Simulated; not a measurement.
**What other settings do to the phonons of PbS (model cell, started as wurtzite)**

Which inputs matter for the phonons of PbS (model cell, started as wurtzite), and which break the run?

Calculated with an electronic-structure code; DFT PBEsol, scalar-relativistic, plane waves, PAW; PAW set soft_1.

The structure was built from a prototype and need not be the compound's stable phase.

In doubt: the program warns that the response may not be converged on this k-mesh, which bears on the force constants and all frequencies.

### 1. The structure

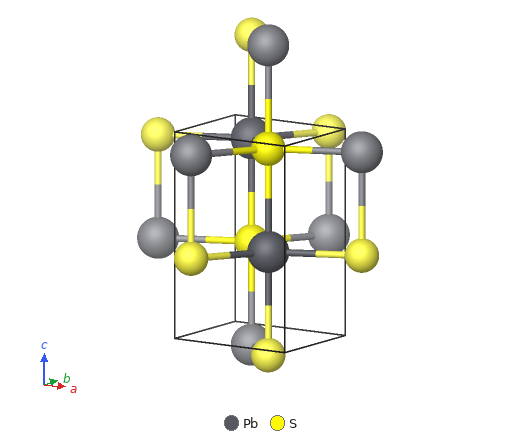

Start, viewed slightly off an axis; lead dark grey, sulfur yellow. Some periodic images of atoms are drawn too.

### 2. Zone-centre response

The cell comes from relaxations at this level that are not shown. The zone centre comes first: it holds the modes that light can see, as far as symmetry allows. The response to a homogeneous field gives the Born charges and the dielectric tensor, and its change with displacement the Raman tensors.

input.yaml reads:

```yaml
crystal:
  lattice:
    - [4.9456849359, 3.0696e-06, 0.0]
    - [-2.4728451263, 4.2830872588, 0.0]
    - [0.0, 0.0, 5.9327660457]
  atoms:
    - { symbol: Pb, position: [0.3333333333, 0.6666666667, -0.0625073878] }
    - { symbol: Pb, position: [0.6666666667, 0.3333333333, 0.4374926122] }
    - { symbol: S, position: [0.3333333333, 0.6666666667, 0.4375073878] }
    - { symbol: S, position: [0.6666666667, 0.3333333333, 0.9375073878] }
kpoints:
  mp_grid: { grid: [6, 6, 4] }
hamiltonian:
  xc: pbesol
  pseudopotentials: { kind: paw, paw: { folder: soft_1 }, xc_functional: pbe }
scf:
  occupations: { method: fixed }
output:
  eigenvalues: true
phonons:
  method: dfpt
  dielectric: true
  rigid_motions: translations
  raman: true
```

On the command line:

```bash
$ dft run input.yaml --threads 4 --pin off --max-ram 10240MiB --backend cpu --events-out ev --progress --plain --runs-dir out
```

Numbers of over 12 decimals in the logs are rounded to 6 here.

What it wrote:

```text
Warning: the atoms were moved onto the symmetric positions of the space group found under crystal.symmetry.tolerance 1.0e-5 (fractional; no operation is sought that the atoms, as they stand in a round, miss by more than twice it, and no atom is moved by as much as it), and the run uses the moved positions. Before a round's move an operation carried an atom to 8.77e-5 Å from where it should land, the largest such dist [...]
Engine: dft, x86_64-unknown-linux-gnu
Pseudopotentials: kind: paw
Pseudopotential: Pb, paw, valence charge 14, recommended cutoff 420 eV (normal), soft_1/Pb.paw
Pseudopotential: S, paw, valence charge 6, recommended cutoff 420 eV (normal), soft_1/S.paw
Functional definition: PBEsol
  exchange = pbesol_x
  correlation = pbesol_c
Crystal: 4 atoms, lattice volume = 125.673 Å³
Basis set: ecut = 420 eV, 2461 PW (Γ), exchange–correlation on 72×72×80 points (8 copies of the dense FFT grid, shifted against one another)
Bands: 24, of which v1, the nominal top of the filled ones, is band 20 counted from 1 (19 counted from 0)
Symmetry: 24 space group operations
k-points: 47 of 144 (irreducible under 2 space group operations, time reversal used)
Non-local potential: Pb, projectors of the file, l = 0: 2, l = 1: 2, l = 2: 2, l = 3: 1
Non-local potential: S, projectors of the file, l = 0: 2, l = 1: 2, l = 2: 1
PAW form: soft (Blöchl's): semilocal exchange-correlation on the pseudo side does not see the compensation charge
PAW frozen core: Pb, regenerated for the run's functional, and the local potential with it (the file was generated under x = pbe(κ = 0.804, μ = 0.219515), c = pbe(β = 0.066725))
PAW frozen core: S, regenerated for the run's functional, and the local potential with it (the file was generated under x = pbe(κ = 0.804, μ = 0.219515), c = pbe(β = 0.066725))
PAW one-centre angular grid: Pb, 590 points (default); XC on 64 Gauss nodes
PAW one-centre angular grid: S, 110 points (default); XC on 64 Gauss nodes
Initial density: superposition of atomic densities (chi_scale 0.1, normalization cell, long waves kept (reshape's long-wave potential 0.00 eV rms))
Initial wavefunctions: pseudopotential atomic-orbital guess
Functional: x = pbesol(κ = 0.804, μ = 0.123457), c = pbesol(β = 0.046)
SCF iter   1: F=—  HF=-25286.412167 eV  |F-HF|=—  |Δ(HF+E_count)|=         —  Δρ=2.72e-2  dr2=2.23e0  ethr=3.10e-3  ⟨swp⟩=5.0  Hψ=4734  notcnv=0  defer=62
preconditioner: auto → Resta (q_TF=auto, 2.254 Å⁻¹)  ε∞=3.3  [insulator: Δε(μ)=1.775 eV  Ē_g=13.774 eV  n_scr=22 (ndim 8)  ℏωp=20.9 eV  f_vac=0.063  ε∞_Penn≈3.3]
SCF iter   2: F=—  HF=-25285.832085 eV  |F-HF|=—  |Δ(HF+E_count)|=   5.80e-1  Δρ=1.05e-2  dr2=2.15e-1  ethr=3.10e-3  ⟨swp⟩=2.7  Hψ=1914  notcnv=0  defer=92
SCF iter   3: F=—  HF=-25285.803434 eV  |F-HF|=—  |Δ(HF+E_count)|=   2.87e-2  Δρ=4.77e-3  dr2=3.77e-2  ethr=5.37e-4  ⟨swp⟩=2.1  Hψ=1453  notcnv=0  defer=92
SCF iter   4: F=—  HF=-25285.807740 eV  |F-HF|=—  |Δ(HF+E_count)|=   4.31e-3  Δρ=6.42e-4  dr2=1.27e-3  ethr=9.42e-5  ⟨swp⟩=2.3  Hψ=1579  notcnv=0  defer=92
SCF iter   5: F=—  HF=-25285.809774 eV  |F-HF|=—  |Δ(HF+E_count)|=   2.03e-3  Δρ=2.00e-4  dr2=7.36e-5  ethr=3.19e-6  ⟨swp⟩=2.9  Hψ=1855  notcnv=0  defer=92
SCF iter   6: F=—  HF=-25285.809994 eV  |F-HF|=—  |Δ(HF+E_count)|=   2.21e-4  Δρ=5.27e-5  dr2=4.01e-6  ethr=1.84e-7  ⟨swp⟩=2.4  Hψ=2132  notcnv=0  defer=92
SCF iter   7: F=—  HF=-25285.810016 eV  |F-HF|=—  |Δ(HF+E_count)|=   2.15e-5  Δρ=9.02e-6  dr2=1.20e-7  ethr=1.00e-8  ⟨swp⟩=2.4  Hψ=1779  notcnv=0  defer=78
SCF iter   8: F=—  HF=-25285.810017 eV  |F-HF|=—  |Δ(HF+E_count)|=   7.51e-7  Δρ=2.40e-6  dr2=5.39e-9  ethr=3.01e-10  ⟨swp⟩=2.8  Hψ=2262  notcnv=0  defer=79
SCF iter   9: F=—  HF=-25285.810017 eV  |F-HF|=—  |Δ(HF+E_count)|=   2.22e-8  Δρ=4.46e-7  dr2=2.12e-10  ethr=1.35e-11  ⟨swp⟩=2.1  Hψ=2071  notcnv=0  defer=79
SCF iter  10: F=-25285.810017 eV  HF=-25285.810017 eV  |F-HF|=4.37e-11  |Δ(HF+E_count)|=  2.80e-10  Δρ=8.06e-8  dr2=1.08e-11  ethr=1.00e-12  ⟨swp⟩=12.2  Hψ=8466  notcnv=0
SCF 1 converged in 10 iterations: F = -25285.810017 eV  dr2 = 1.08e-11
  greatest PAW one-centre occupation: 0.981 electrons in one spin orbital (limit 2), on the Pb atom at site 1 (counted from 0), in its partial waves of l = 2
DFPT response loops at Γ: preconditioner auto → Resta (q_TF=auto, 2.254 Å⁻¹)  ε∞=6.8 (no band partly filled); β = 1.00, the filter's whole step (`scf.mixing.beta` (0.50) is not read by the response loops at its default; to damp them type it under 1.00, their step now; it binds the ground state too); Broyden in place of MSR1
── the response to a field inside a basis, on 10×10×8 k-points: an SCF that follows is theirs, and a resumed run solves both again ──
Bands: 21, of which v1, the nominal top of the filled ones, is band 20 counted from 1 (19 counted from 0)
k-points: 120
Initial density: handed on by an earlier stage of this run
Initial wavefunctions: pseudopotential atomic-orbital guess (no wavefunctions were taken with the density)
Eigensolver: Dense (120 Hₖ)
SCF iter   1: F=—  HF=-25285.816574 eV  |F-HF|=—  |Δ(HF+E_count)|=         —  Δρ=1.93e-4  dr2=3.89e-5  ethr=1.00e-1
preconditioner: auto → Resta (q_TF=auto, 2.254 Å⁻¹)  ε∞=3.6  [insulator: Δε(μ)=1.373 eV  Ē_g=12.884 eV  n_scr=22 (ndim 8)  ℏωp=20.9 eV  f_vac=0.123  ε∞_Penn≈3.6]
SCF iter   2: F=—  HF=-25285.816571 eV  |F-HF|=—  |Δ(HF+E_count)|=   3.17e-6  Δρ=1.13e-4  dr2=1.23e-5  ethr=9.73e-8
SCF iter   3: F=—  HF=-25285.816571 eV  |F-HF|=—  |Δ(HF+E_count)|=   3.27e-7  Δρ=1.51e-5  dr2=4.69e-7  ethr=3.07e-8
SCF iter   4: F=—  HF=-25285.816571 eV  |F-HF|=—  |Δ(HF+E_count)|=   1.64e-8  Δρ=4.58e-6  dr2=3.22e-8  ethr=1.17e-9
SCF iter   5: F=—  HF=-25285.816571 eV  |F-HF|=—  |Δ(HF+E_count)|=   2.02e-8  Δρ=1.53e-6  dr2=5.56e-9  ethr=8.04e-11
SCF iter   6: F=—  HF=-25285.816571 eV  |F-HF|=—  |Δ(HF+E_count)|=   2.32e-9  Δρ=4.12e-7  dr2=4.21e-10  ethr=1.39e-11
SCF iter   7: F=-25285.816571 eV  HF=-25285.816571 eV  |F-HF|=5.82e-11  |Δ(HF+E_count)|=  8.51e-10  Δρ=7.68e-8  dr2=1.80e-11  ethr=1.05e-12
SCF 1 converged in 7 iterations: F = -25285.816571 eV  dr2 = 1.80e-11
DFPT response loops at Γ: preconditioner auto → Resta (q_TF=auto, 2.254 Å⁻¹)  ε∞=6.6 (no band partly filled); β = 1.00, the filter's whole step (`scf.mixing.beta` (0.50) is not read by the response loops at its default; to damp them type it under 1.00, their step now; it binds the ground state too); Broyden in place of MSR1
DFPT response loops at Γ: mixed as the last ones told, above
WARN: field response: ε∞ stands inside a basis, on 10×10×8 points; the force constants stand on the 6×6×4 k-mesh, whose period is 8.74 times the interband length at k = (0.3333, 0.3333, -0.5000), direct gap 1.289 eV, under 14: take them and everything formed from them as unconverged, and compare with a denser kpoints.mp_grid
SCF converged after 10 iterations
Free energy (F): -25285.810017 eV
Harris-Foulkes:  -25285.810017 eV  (|F-HF|=4.37e-11)
Internal energy: -25285.810017 eV  (E = F + TS)
E sigma→0 (E₀):  -25285.810017 eV
Fermi energy:    6.218063 eV
--- Per-component energies (eV) ---
  E_band       = -193.182826
  E_kinetic    = 793.478295
  E_local      = -2894.766387  (includes V_loc(G=0)·N_el)
  E_nonlocal   = 683.563781
  E_hartree    = 1108.703938
  E_xc         = -585.279589
  E_vxc        = -441.917968  (∫ρ·V_xc dr)
  E_paw        = -21664.722489  (= ΣΔE_a)
  E_vpaw       = -550.948467  (= ΣTr[D̂ρ^β])
  E_aug_tail   = -0.000016  (compensation charges beyond the density's cutoff)
  E_ewald      = -2727.035788
  E_core_change = 0.248239  (= ΣΔE_core)
  E_smearing   = -0.000000  (= −TS)
  E_closure    = 0.000000  (closes the sum)
  Σ components = -25285.810017   (vs F -25285.810017, Δ=0.00e0)
--- Band table (eV; the first three rows and the last of 47) ---
  k-point 0: bands = [... 16 lower, 2.9817, 4.1674, 4.2010, 4.2010, 8.0941, 8.0941, 9.5288, 9.5288]
  k-point 1: bands = [... 16 lower, 3.1550, 4.0278, 4.0278, 4.9982, 8.0928, 8.0928, 9.0879, 9.0879]
  k-point 2: bands = [... 16 lower, 3.5885, 3.5885, 4.8142, 4.8142, 8.4039, 8.4039, 8.4039, 8.4039]
  k-point 46: bands = [... 16 lower, 3.3180, 4.0049, 4.8949, 5.5869, 8.2799, 8.7632, 9.6266, 10.2583]
--- Phonons (Γ-DFPT): 4 representative perturbations + reference, on 47 of 144 k-points (Σ response iterations 12) ---
  k mesh reduced under 2 symmetry operations, with k and −k counted as one. Each operation leaves every solved perturbation unchanged. A smaller set is not considered because the run solves the response to a homogeneous field
  ASR residual: 3.243e-5 → 0.000e0 eV/Å²; symmetrization residual: 7.016e-5 eV/Å²
  ASR residual per site (eV/Å²): 3.24e-5 3.24e-5 3.15e-5 3.15e-5
  Γ frequencies (cm⁻¹): 0.00 0.00 0.00 41.14 41.14 54.88 59.39 128.45 166.01 166.01 178.03 178.03
  ε∞ (high-frequency dielectric tensor):
        8.055527    -0.000000     0.000000
       -0.000000     8.055527    -0.000000
        0.000000    -0.000000    14.480666
  ε⁰ (static dielectric tensor: ions relaxed, cell fixed):
       13.629842    -0.000000    -0.000000
       -0.000000    13.629842    -0.000000
       -0.000000    -0.000000   181.294429
  ε⁰ − ε∞ (ionic part):
        5.574314    -0.000000    -0.000000
       -0.000000     5.574314    -0.000000
       -0.000000    -0.000000   166.813763
  softest optical mode at Γ: 41.14 cm⁻¹; the repairs (sum rule, projections) moved no ω² at Γ by more than (2.72 cm⁻¹)²
  Born effective charges Z* (e; rows j = field, columns β = displacement):
    site 0:
         2.50277   -0.00000    0.00000
        -0.00000    2.50277   -0.00000
         0.00000    0.00000    4.56716
    site 1:
         2.50277   -0.00000    0.00000
        -0.00000    2.50277    0.00000
         0.00000   -0.00000    4.56716
    site 2:
        -2.50277    0.00000   -0.00000
         0.00000   -2.50277    0.00000
        -0.00000   -0.00000   -4.56716
    site 3:
        -2.50277    0.00000   -0.00000
         0.00000   -2.50277    0.00000
        -0.00000   -0.00000   -4.56716
  Z* charge neutrality: 8.020e-2 e pre-enforcement
  solved inside a basis spanned on kpoints, on 10×10×8 k-points transformed towards the longest dipole: ε∞ is read to err by 1.4e-1, Z* by 6.6e-2 e (field_mesh: kpoints solves on kpoints); Z* is corrected for what the basis lacks
  Raman tensors (in the event stream and the table raman_tensors.tsv): an entry may err by 8.3e-1 Å², one of the second-order susceptibility by 1.1e-18 pm/V (basis, points and sum rule); their sum over the sites missed zero by 1.421e-14 Å² ahead of its enforcement
  optical modes at Γ without the LO–TO term, one row a degenerate level:
      ω (cm⁻¹)  modes    IR ((D/Å)²/amu)  static Raman (Å⁴/amu)  depolarisation
         41.14      2             0.0000                 0.0615           0.750
         54.88      1             0.0000                 0.0000               —
         59.39      1            34.6658                 0.0000               —
        128.45      1             0.0000                 0.0000               —
        166.01      2             0.0000              3314.1111           0.750
        178.03      2            20.8200                 0.0000               —
  optical modes at Γ + LO–TO along q̂ = [1.0000, 0.0000, 0.0000]:
      ω (cm⁻¹)  modes    IR ((D/Å)²/amu)  static Raman (Å⁴/amu)  depolarisation
         41.14      2             0.0000                 0.0615           0.750
         54.88      1             0.0000                 0.0000               —
         59.39      1            34.6658                 0.0000               —
        128.45      1             0.0000                 0.0000               —
        166.01      2             0.0000              3314.1111           0.750
        178.03      1            10.4100                 0.0000               —
        231.57      1            10.4100                 0.0000               —
  optical modes at Γ + LO–TO along q̂ = [0.0000, 1.0000, 0.0000]:
      ω (cm⁻¹)  modes    IR ((D/Å)²/amu)  static Raman (Å⁴/amu)  depolarisation
         41.14      2             0.0000                 0.0615           0.750
         54.88      1             0.0000                 0.0000               —
         59.39      1            34.6658                 0.0000               —
        128.45      1             0.0000                 0.0000               —
        166.01      2             0.0000              3314.1111           0.750
        178.03      1            10.4100                 0.0000               —
        231.57      1            10.4100                 0.0000               —
  optical modes at Γ + LO–TO along q̂ = [0.0000, 0.0000, 1.0000]:
      ω (cm⁻¹)  modes    IR ((D/Å)²/amu)  static Raman (Å⁴/amu)  depolarisation
         41.14      2             0.0000                 0.0615           0.750
         54.88      1             0.0000                 0.0000               —
        128.45      1             0.0000                 0.0000               —
        166.01      2             0.0000              3314.1111           0.750
        178.03      2            20.8200                 0.0000               —
        210.13      1            34.6658                 0.0000               —
```

Run time: 4.5 min. Hardware: 4 threads of Intel Xeon Platinum 8488C (Sapphire Rapids), shared host; peak memory 2.5 GiB; 17 min of CPU time.

This step gave:

* gap on the k-mesh: 1.289 eV
* volume per atom: 31.42 Å³
* sum-rule residual before enforcement: 3.24e-5 eV/Å²
* miss of the charge sum rule: 0.08020 e
* estimated error of the dielectric tensor: 0.1412
* estimated error of the Born charges: 0.06641 e
* point group: 6/mmm
* highest optical mode at the zone centre (no LO-TO term): 178.0 cm⁻¹
* lowest optical zone-centre mode: 41.14 cm⁻¹
* mean high-frequency dielectric constant: 10.20
* largest Born charge (third of the trace): 3.191 e
* mean static dielectric constant: 69.52
* top of the zone-centre spectrum with the field: 231.6 cm⁻¹

Without the LO-TO term. Patterns of degenerate modes are one choice out of their space. The modes at Γ (shares of kinetic energy by element, %):

```
mode  frequency (cm⁻¹)  symmetry  Pb %  S %
   1               0.0  acoustic    87   13
   2               0.0  acoustic    87   13
   3               0.0  acoustic    87   13
   4              41.1       E2g    86   14
   5              41.1       E2g    86   14
   6              54.9       B1g   100    0
   7              59.4       A2u    13   87
   8             128.4       B1g     0  100
   9             166.0       E2g    14   86
  10             166.0       E2g    14   86
  11             178.0       E1u    13   87
  12             178.0       E1u    13   87
```

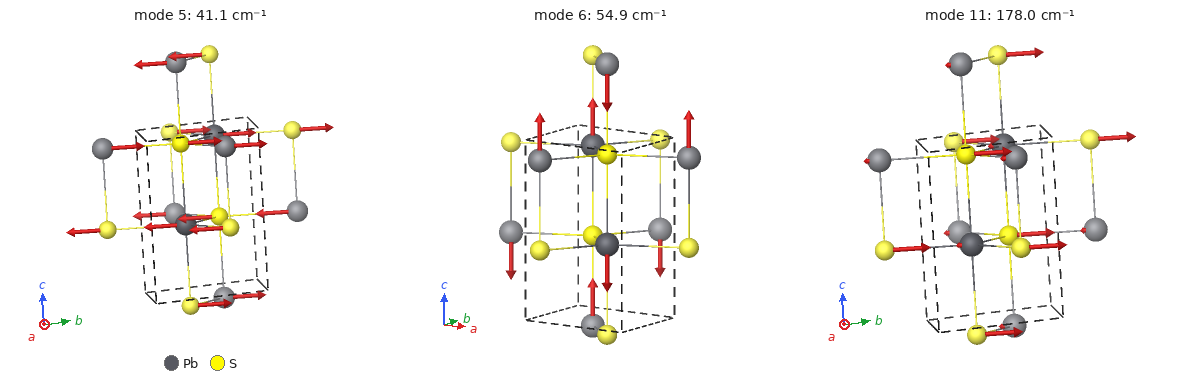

Displacement patterns of modes 5, 6 and 11 at Γ; arrows are exaggerated. Some periodic images of atoms are drawn too.

Before it was imposed, the acoustic sum rule was missed by 3.2e-5 eV/Å² and the charge sum rule by 0.080 e. The charge miss is large and points to the mesh or the basis. The lowest optical mode is real, 41.1 cm⁻¹.

The log warns of the k mesh: “the force constants stand on the 6×6×4 k-mesh, whose period is 8.74 times the interband length at k = (0.3333, 0.3333, -0.5000), direct gap 1.289 eV, under 14: take them and everything formed from them as unconverged”.

(Part 1 of 3 ends here.)

[Logs are printed without paths, hosts, clocks, repeated set-up lines and the standing remarks that a program may print on its own settings, such as how far it seeks lower states.]

[Hosts, paths, dates, database ids (printed as entryN), source tags and the programs' standing remarks are cut or masked in the printed files.]
